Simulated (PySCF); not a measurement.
## Electronic structure of C4H11FSi2 in real space

```xyz
18

F    -3.4597   -0.6340    1.1914
C    -2.8132    0.5152    0.8117
C    -1.5205    0.2400    0.1084
C    -1.0245   -0.9623   -0.1426
Si    0.5937   -1.3092   -1.0363
C     1.7217    0.2209   -1.0121
Si    2.3511    0.7609    0.6972
H    -3.5046    1.0658    0.1597
H    -2.6434    1.0974    1.7270
H    -1.0007    1.1425   -0.1842
H    -1.6048   -1.8180    0.1794
H     1.2601   -2.4382   -0.3747
H     0.2885   -1.6797   -2.4286
H     2.5837    0.0182   -1.6482
H     1.2008    1.0568   -1.4803
H     3.1614    1.9769    0.5554
H     3.1792   -0.2961    1.2796
H     1.2223    1.0490    1.5855
```

Geometry: GFN2-xTB.

Level of theory: PySCF, PBE0/pcSseg-1, SCF density, gas phase, non-relativistic.

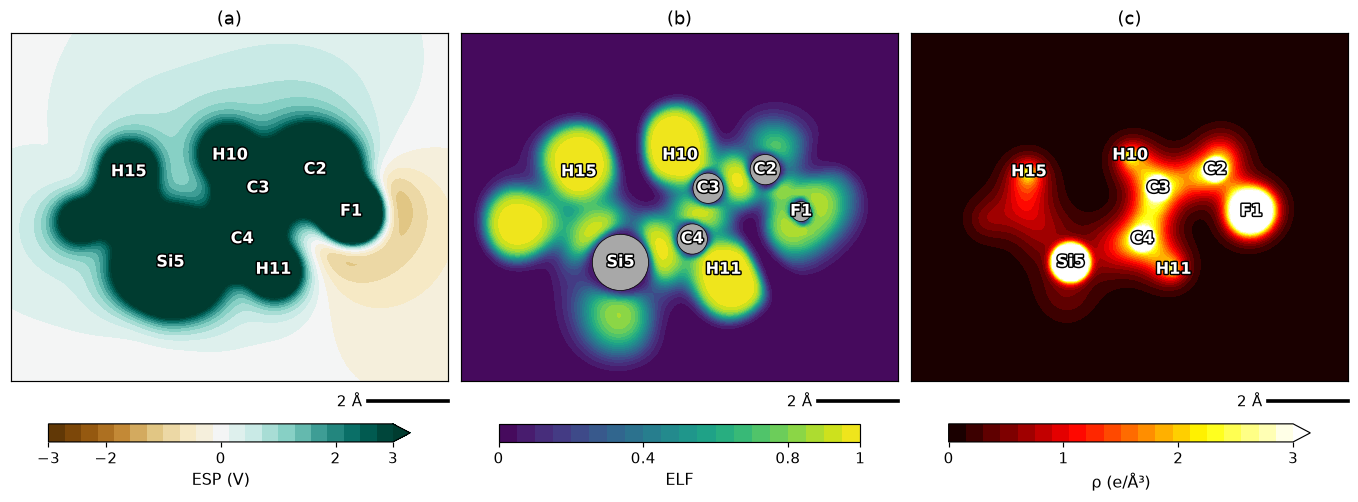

Figure 1. (a) molecular electrostatic potential; (b) electron localisation function; (c) electron density on the plane of atoms C3, C4 and Si5. Grey discs cover the atomic cores in the ELF map.

### Interpret the plot.

The section cuts through F, C, Si and H sites.
C–C (1.32 Å): ρ is about 2.3 e/Å³ halfway; the ELF peaks at about 0.90 between the atoms; a multiple bond.
C–F (1.37 Å): ρ at the midpoint is about 2.1 e/Å³, with its minimum of 1.7 e/Å³ about 0.5 Å from C; the ELF peaks at about 0.85 between the atoms (a shared but strongly polarised pair).
C–Si (1.88 Å): ρ is about 0.94 e/Å³ halfway; the ELF peaks at about 0.95 between the atoms (a covalent bond).
C–H (1.08 Å): ρ at the midpoint is about 2 e/Å³; the ELF climbs to about 1 towards the hydrogen, as it does in any bond to H: an ordinary covalent bond to hydrogen.
C–C (1.50 Å): ρ is about 1.8 e/Å³ halfway; the ELF peaks at about 0.95 between the atoms: localised, covalent bonding.
The ELF also peaks beside F1, away from the bonds: lone-pair regions.
In this plane, outside the dense part of the molecule, the potential is most negative (−1.1 V) near F1.

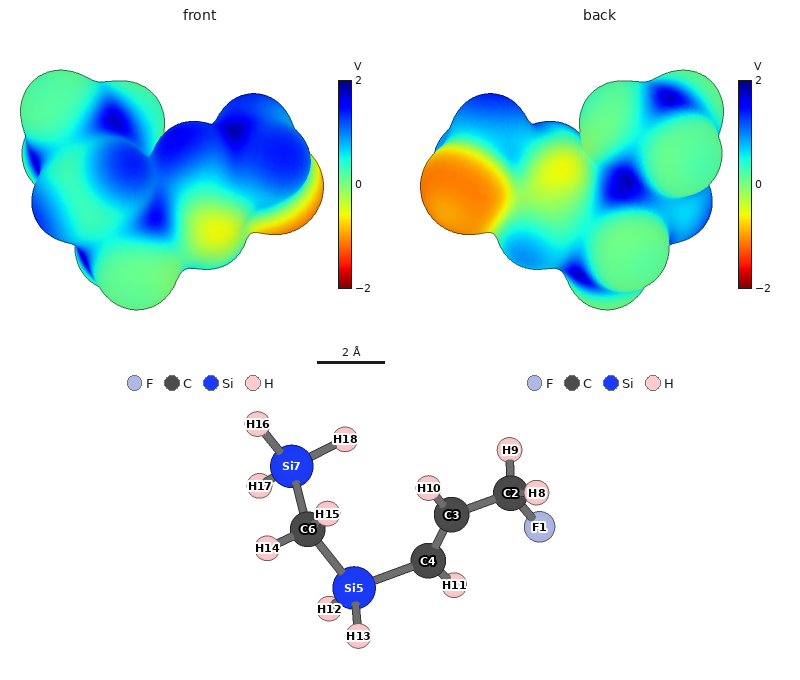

Figure 2. The molecular electrostatic potential painted on the density surface at 0.004 e/bohr³, seen from the front and from behind; red is negative and blue positive. The bare structure is drawn below in the same view.

### Which sites attract a positive test charge, and which a negative one?

A positive charge is drawn to the negative regions and a negative charge to the positive ones. The most negative region (about −1.1 V) lies over F1, the most positive (about +1.7 V) over C2, Si5 and Si7.

### What dipole moment does the calculation give?

Its dipole moment is 2.00 D.

Cost: the PBE0/pcSseg-1 NMR shielding run behind this (18 atoms in its input) needed 68 s on one thread of Arm Neoverse N1, with a peak memory of 0.84 GiB. The host was shared with other jobs, which can slow a run.
